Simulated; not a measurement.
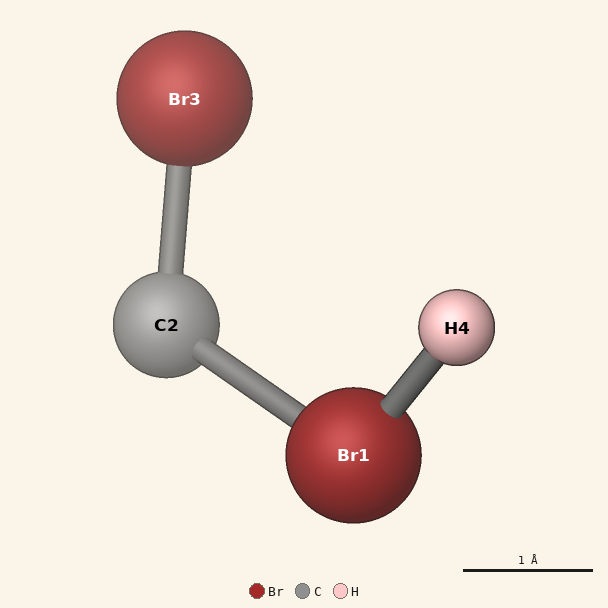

Orthographic view. Distant atoms are faded towards the background colour. State: charge +1, singlet. Computed geometry: PBE0-D4/def2-TZVP optimisation. No frequency run is at hand to confirm it as a minimum.

Give the geometry as a Z-matrix, atoms in numerical order, with these reference atoms: 2 to 1; 3 to 2, 1; 4 to 1, 2, 3.

```
Br 
C    1   2.165
Br   2   1.774   1   112.4
H    1   1.443   2   108.2   3     0.0
```

Cost: the PBE0-D4/def2-TZVP run behind this (4 atoms in its input) took 28 s (wall time) on 2 threads of Intel Xeon Platinum 8259CL. The host was shared, so the time is rough. The program was a development build.
